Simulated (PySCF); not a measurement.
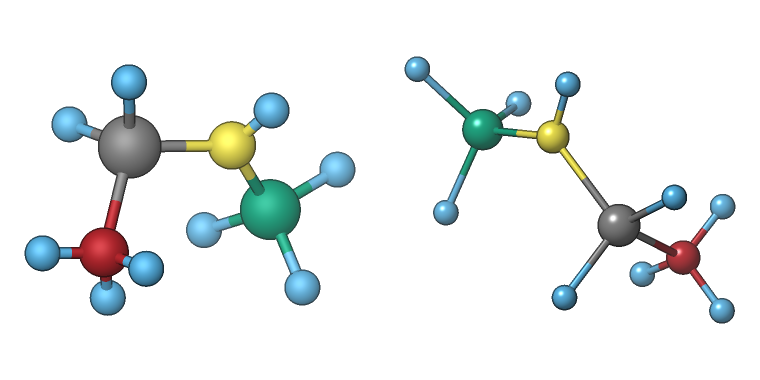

The same structure drawn twice, from different directions. Colours: carbon red, germanium grey, nitrogen yellow, silicon teal, hydrogen blue.

Describe the molecule.

Formula CH₉GeNSi. As SMILES it reads `[CH3][GeH2][NH][SiH3]`. Among its groups: Si–H bond, Si–N bond. The point group is C1. Coordination: 1 C tetrahedral; 1 Ge tetrahedral; 1 N trigonal planar; 1 Si tetrahedral.

The parts below concern this one geometry. Atoms keep their numbers from picture to picture. The geometry was computed by an optimisation with PBE0-D3(BJ)/def2-SVP. No frequency run is at hand to confirm it as a minimum.

## NMR shielding

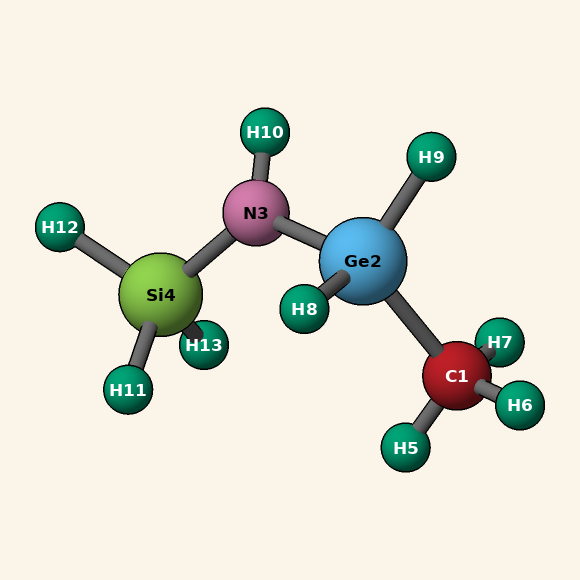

No frequency run is at hand to confirm it as a minimum. Level of theory: GIAO PBE0/pcSseg-1 NMR shielding, non-relativistic, IEF-PCM water (PySCF 2.14.0). Principal shieldings σ11 ≤ σ22 ≤ σ33, span Ω = σ33 − σ11, skew κ = 3(σiso − σ22)/Ω.

Give the shielding tensors of the C atoms.

```csv
atom,σ11,σ22,σ33,σiso,Ω,κ
C1,174.8,187.9,194.3,185.7,19.5,−0.34
```

Shieldings and span in ppm.

## Bond orders

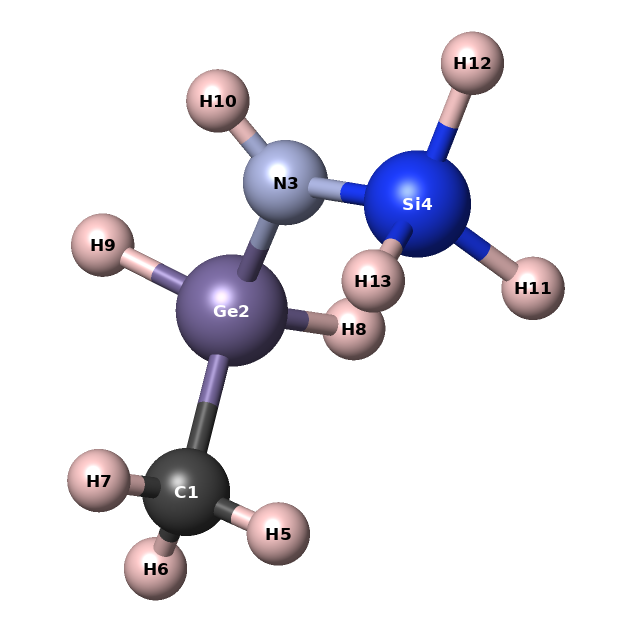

Every bond is drawn as one stick. No frequency run is at hand to confirm it as a minimum. Method: PBE0/pcSseg-1 in tetrahydrofuran (IEF-PCM) (PySCF 2.14.0).

List the Mayer bond orders of C1–Ge2, C1–H5, C1–H6, C1–H7, Ge2–N3, Ge2–H8, Ge2–H9, N3–Si4, N3–H10, Si4–H11, Si4–H12, Si4–H13.

| bond | Mayer order | length (Å) |
| --- | --- | --- |
| C1–Ge2 | 0.99 | 1.949 |
| C1–H5 | 0.94 | 1.100 |
| C1–H6 | 0.94 | 1.100 |
| C1–H7 | 0.94 | 1.100 |
| Ge2–N3 | 0.83 | 1.845 |
| Ge2–H8 | 0.94 | 1.544 |
| Ge2–H9 | 0.95 | 1.541 |
| N3–Si4 | 1.00 | 1.732 |
| N3–H10 | 0.91 | 1.015 |
| Si4–H11 | 0.93 | 1.496 |
| Si4–H12 | 0.93 | 1.496 |
| Si4–H13 | 0.89 | 1.502 |

## Quadrupole coupling

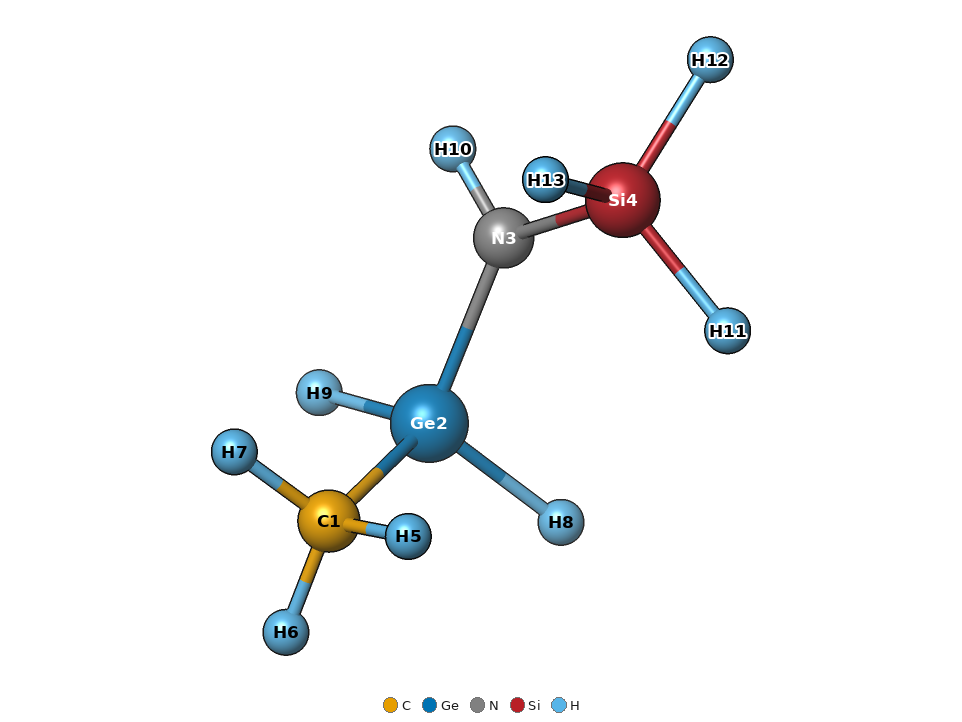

No frequency run is at hand to confirm it as a minimum. Electric field gradients from the ground-state density, PBE0/pcSseg-1 in tetrahydrofuran (IEF-PCM) (PySCF 2.14.0), non-relativistic apart from any core potentials.

Give the largest field-gradient component, the quadrupole coupling constant and the asymmetry for 73Ge at Ge2 (Q = −196 mb), 14N at N3 (Q = 20.44 mb).

| atom | V_zz (a.u.) | e²qQ/h (MHz) | η |
| --- | --- | --- | --- |
| Ge2 | 0.949 | −43.7 | 0.18 |
| N3 | −0.874 | −4.20 | 0.21 |

Wall-clock times with 13 atoms in the input: PBE0/pcSseg-1 NMR shielding (2 runs), 9.6 to 11 s each; PBE0-D3(BJ)/def2-SVP geometry optimisation, 26 s. They ran on one thread of Arm Neoverse V2. Each time covers all that its run computed. The hosts were shared with other jobs, which can slow a run.
